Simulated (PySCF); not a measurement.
**CH₃BrGaN, SMILES `C#[N+][GaH2-][Br]`: what the electrons do**

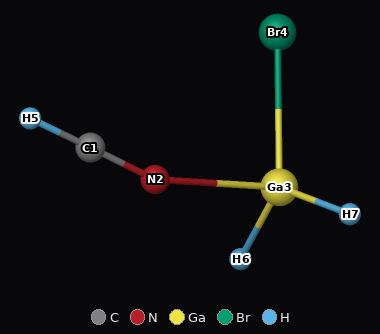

The molecule, with its atoms numbered as below. No frequency check shows the geometry to be a minimum.

Geometry (Å), atoms numbered from 1:

```
C1      -2.4304    1.5853   -0.0011
N2      -1.9603    0.5465    0.0032
Ga3     -0.4322   -0.9606   -0.0003
Br4      1.3189    0.4883    0.0001
H5      -2.8764    2.5475   -0.0042
H6      -0.7941   -1.5953   -1.3571
H7      -0.7903   -1.6012    1.3526
```

### 1. Bonding charge

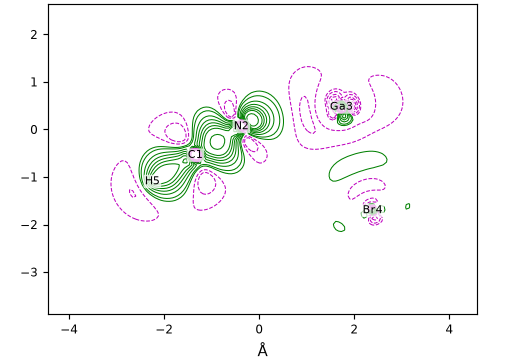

Deformation density (molecule less spherical, spin-averaged free atoms) in the plane of C1, N2, Ga3, Br4 and H5; contours at ±0.05 to ±0.8 e/Å³; solid green lines: gain, dashed magenta lines: loss.

Method: B3LYP/cc-pVDZ; geometry: GFN2-xTB; program: PySCF.

> Describe the bonding that the map shows.

C1–N2: +0.80 e/Å³ at the bond critical point (bond length 1.14 Å, Mayer order 2.9). C1–H5: +0.74 e/Å³ at the bond critical point (bond length 1.06 Å, Mayer order 1.0). Ga3–Br4: +0.03 e/Å³ at the bond critical point (bond length 2.27 Å, Mayer order 1.1); up to 0.6 Å beside the axis the gain reaches +0.08 e/Å³. N2–Ga3: −0.06 e/Å³ at the bond critical point (bond length 2.15 Å, Mayer order 0.4). In all, 1.6 electrons gather in the regions of gain relative to the promolecule. A small or negative value marks a very polar bond, one between electron-rich atoms, whose free-atom densities already overlap strongly, a long bond to a heavier atom, or a closed-shell contact such as a hydrogen bond.

> Where do the Hirshfeld charges lie?

The highest Hirshfeld charge is on Ga3 (+0.28 e), the lowest on Br4 (−0.25 e).

```json
{"atom": "C1", "charge (e)": "+0.15"}
{"atom": "N2", "charge (e)": "−0.05"}
{"atom": "Ga3", "charge (e)": "+0.28"}
{"atom": "Br4", "charge (e)": "−0.25"}
{"atom": "H5", "charge (e)": "+0.15"}
{"atom": "H6", "charge (e)": "−0.14"}
{"atom": "H7", "charge (e)": "−0.14"}
```

### 2. Electrostatic potential

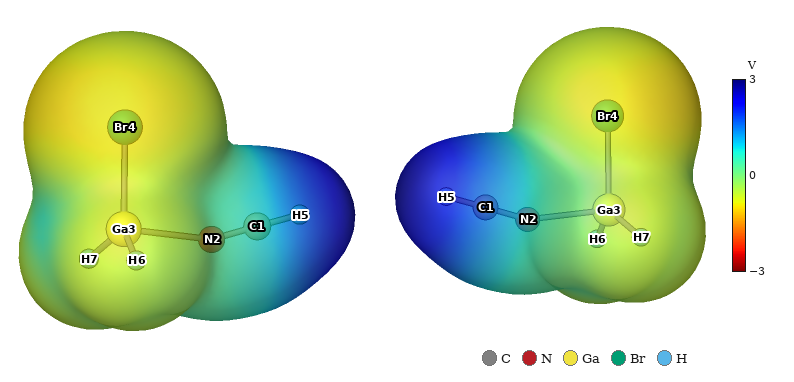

Electrostatic potential on the surface of electron density 0.001 a.u. (back view left, front view right).

> Where are the extremes of the potential on the surface?

Highest: 2.90 V, 1.2 Å from H5. Further maxima include 0.71 V, 2.0 Å from Ga3; 0.36 V, off the N2–Ga3 bond (2.1 Å from its atoms). Lowest: −1.04 V, 2.2 Å from Br4, and at like points elsewhere. The surface is sampled at points, so like sites can differ by a few per cent and only the strongest of them is named.

> What volume does the surface enclose, and what is the dipole moment?

About 122 Å³; the dipole moment is 6.0 D.

### 3. Localised orbitals

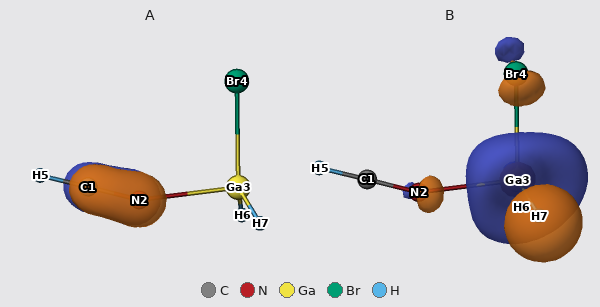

Intrinsic bond orbitals (IBO), occupied and valence-virtual; each surface holds about 70 % of the orbital's density. Energies are diagonal elements of the Fock matrix.

Method: BLYP/cc-pVTZ; geometry: GFN2-xTB; program: PySCF.

> What does each orbital represent in a Lewis picture?

By panel:
- A: π bond N2–C1 (N2 55 %, C1 45 %; −10.6 eV)
- B: σ* orbital Ga3–H7 (Ga3 54 %, H7 41 %, Br4 4 %; 4.9 eV)

The PySCF runs shown took 35 s and 92 s on 1 thread of Intel(R) Xeon(R) Processor @ 2.50GHz (Skylake/Cascade Lake), with other jobs on the host.
